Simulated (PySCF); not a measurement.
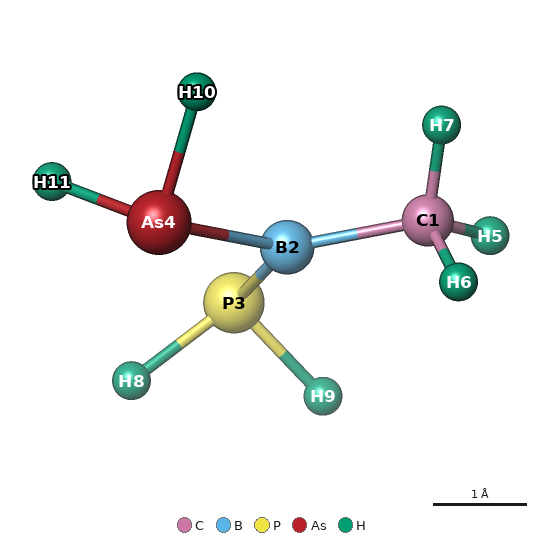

Orthographic view. Atoms fade into the background with distance from the viewer. The computed structure is the end point of a PBE0-D3(BJ)/def2-SVP optimisation. No frequency run is at hand to confirm it as a minimum.

Write a Z-matrix (Å, degrees) in the order of the atom numbers, with these reference atoms: 2 to 1; 3 to 2, 1; 4 to 2, 1, 3; 5 to 1, 2, 3; 6 to 1, 5, 2; 7 to 1, 5, 6; 8 to 3, 2, 1; 9 to 3, 8, 2; 10 to 4, 2, 1; 11 to 4, 10, 2.

```
C  
B    1   1.569
P    2   1.889   1   121.1
As   2   2.026   1   120.1   3   180.0
H    1   1.100   2   114.7   3     0.5
H    1   1.105   5   107.7   2   120.8
H    1   1.103   5   108.7   6   113.9
H    3   1.421   2   103.1   1   147.3
H    3   1.423   8    98.7   2   104.4
H    4   1.521   2    97.6   1    50.6
H    4   1.520  10    95.2   2   -98.6
```

Time and hardware: the PBE0-D3(BJ)/def2-SVP geometry optimisation behind this (11 atoms in its input) took 28 s of wall time on one thread (processor not recorded).
